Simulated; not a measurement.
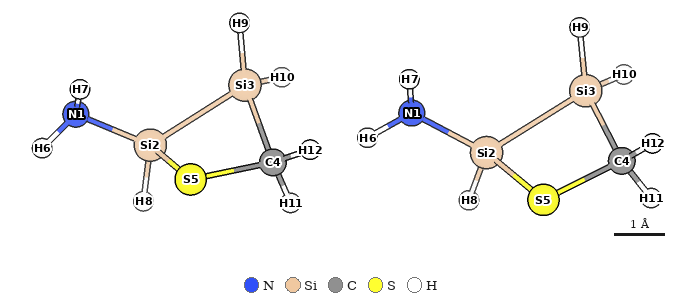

Two geometries of CH7NSSi2 (coarse preliminary run), drawn at one scale. One is the start of a relaxation, the other its converged end. The picture is a ball-and-stick view, seen at a tilt.

Computed with RKS PBE-D4/def2-SVP. Set-up: force threshold 0.03 eV/Å; at most 200 steps.

### Which geometry has the lower energy?

The right one is the relaxed one. The start comes from a force field. The energy falls by 0.877 eV in 6 accepted moves (7 points after the start). The largest force component goes from 3 to 0.026 eV/Å. The line search rejected the trial step at point 3 of the run, counted from 0. S5 moves most after the best rigid fit: 0.49 Å. By element the largest moves are S 0.49 Å, H 0.44 Å, Si 0.23 Å, C 0.18 Å, N 0.12 Å. Near-neighbour distances that change, for instance: Si2–Si3 2.244 → 2.342 Å, C4–H12 1.045 → 1.109 Å, Si3–C4 1.985 → 1.922 Å, Si2–H8 1.443 → 1.506 Å. Among the angles between lasting bonds that change: N1–Si2–S5 102.4° → 118.7°, Si2–N1–H7 110.1° → 120.3°, Si2–Si3–H10 117.3° → 125.1°.

Time and hardware: the run behind this (12 atoms in its input) took 11 s (wall time) on 4 threads of Arm Neoverse V2. Command: `dft run in.yaml --threads 4 --pin off --events-out ev --progress --plain --max-ram 10444MiB`. The host was shared, so the time is rough. The program was a development build.
